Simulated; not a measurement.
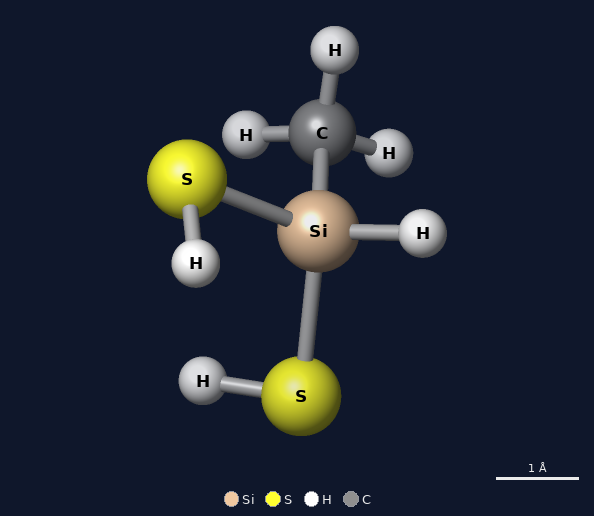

A ball-and-stick model of a molecule.

The computed structure is the end point of a PBE0-D4/def2-TZVP optimisation.

Question: Count the atoms of each element.

Answer: CH₆S₂Si, 10 atoms: 1 carbon, 6 hydrogen, 2 sulfur and 1 silicon.

Question: Count the bonded pairs by element.

Answer: 3 C–H, 2 S–Si, 2 S–H, 1 Si–H, 1 C–Si. Sticks follow a distance rule.

More results for the same structure follow; atom numbers are the same in all pictures, views and colours differ.

**Geometry**

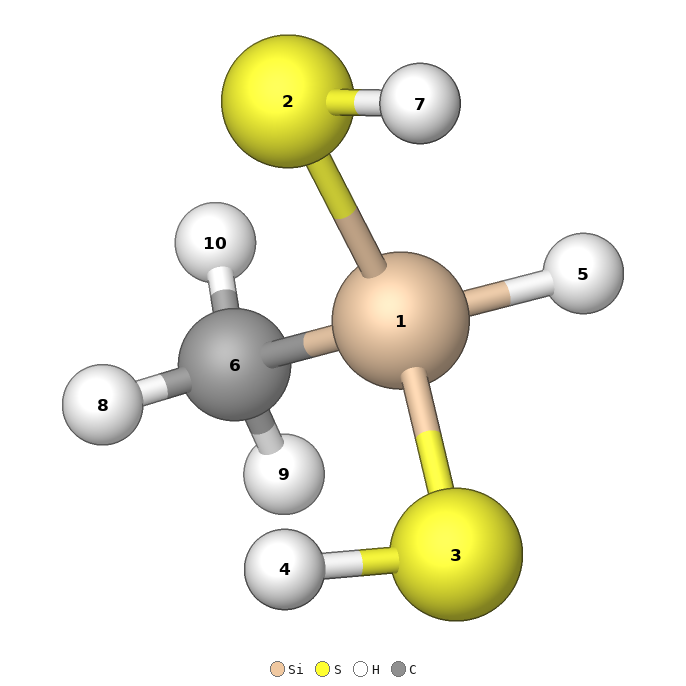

The atoms are numbered.

Which atoms are bonded, and how long are the bonds?

| bond | length (Å) |
| --- | --- |
| Si1–S2 | 2.139 |
| Si1–S3 | 2.138 |
| Si1–H5 | 1.484 |
| Si1–C6 | 1.860 |
| S2–H7 | 1.343 |
| S3–H4 | 1.344 |
| C6–H8 | 1.092 |
| C6–H9 | 1.092 |
| C6–H10 | 1.093 |

**Electronic properties**

Method: RKS PBE0-D4/def2-TZVPP.

Predict the main results.

- HOMO energy (Kohn–Sham orbital): −7.29 eV
- LUMO energy (Kohn–Sham orbital): 0.04 eV
- HOMO–LUMO gap: 7.33 eV
- dispersion correction: −22.0 kJ/mol

**Thermal motion**

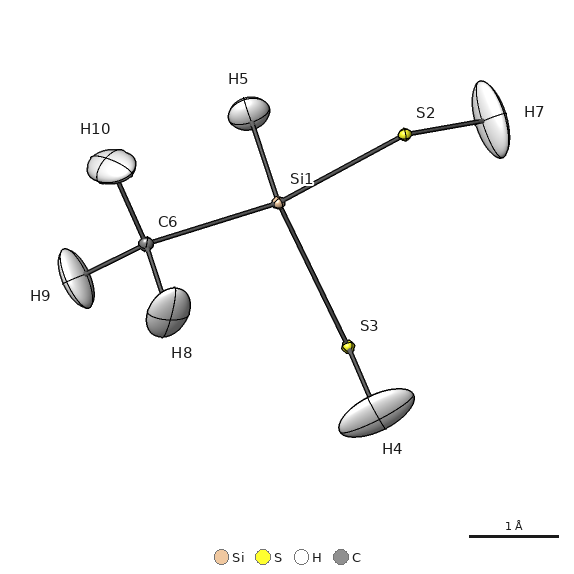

Displacement ellipsoids at the 50 % level, from the internal vibrations of the free molecule (harmonic, no overall translation or rotation; no half-axis is drawn under 0.075 Å). Vibrations computed with RKS PBE0-D4/def2-TZVP. Temperature: 100 K.

Question: Which atom has the largest mean-square displacement?

Answer: H4, with U_eq = 0.0411 Å².

Question: Does H4 move more along its bond or across it?

Answer: Across it: the root-mean-square amplitude is 0.080 Å along the bond and up to 0.299 Å across, since bending and torsion are softer than stretching.

List U_eq and the three principal root-mean-square amplitudes for each kind of atom.

```tsv
atom	U_eq (Å²)	rms amplitudes (Å)
Si1	0.0012	0.030, 0.036, 0.039
S2	0.00097	0.016, 0.031, 0.041
S3	0.00093	0.015, 0.030, 0.041
H4	0.0411	0.079, 0.165, 0.299
H5	0.0181	0.093, 0.148, 0.154
C6	0.0026	0.030, 0.055, 0.062
H7	0.0394	0.082, 0.164, 0.291
H8	0.0308	0.077, 0.158, 0.248
H9	0.0287	0.090, 0.154, 0.233
H10	0.0294	0.090, 0.154, 0.237
```

**Dipole moment**

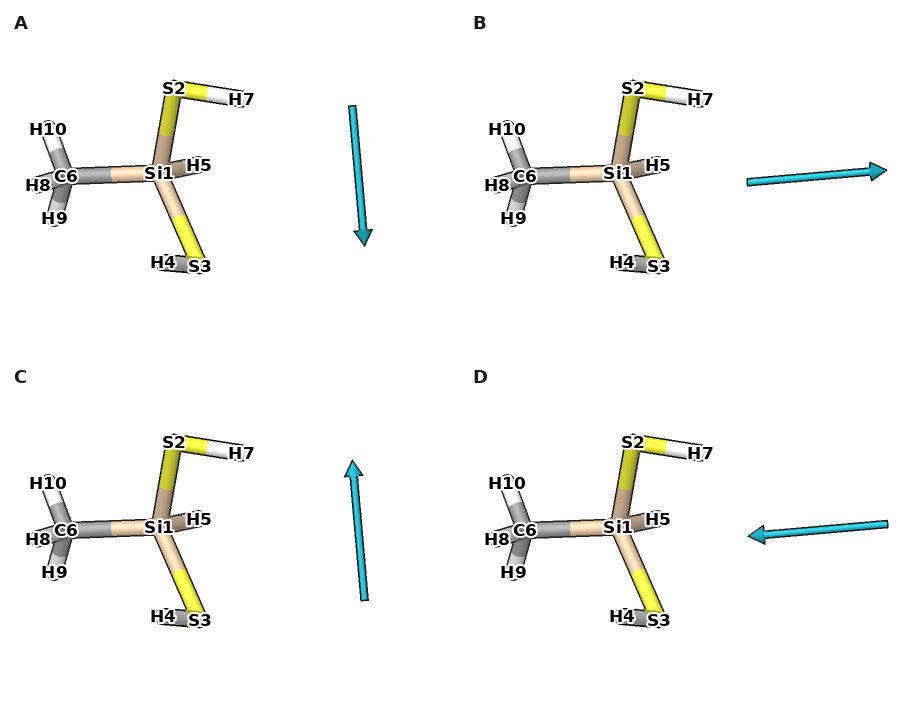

The same molecule four times, each with an arrow. Properties computed with RKS PBE0-D4/def2-TZVP.

Question: Which arrow points along the dipole moment, from the negative to the positive end?

Answer: D. The dipole moment is 0.84 D; it points from the side of H7 to the side of H8, H9, H10 (the outermost atoms at the two ends).

Wall-clock times with 10 atoms in the input: PBE0-D4/def2-TZVPP, 3.3 s; PBE0-D4/def2-TZVP, 47 s; PBE0-D4/def2-TZVP vibrational analysis, 2 min. They ran on 4 threads (processor not recorded). Each time covers all that its run computed. The program was a development build.
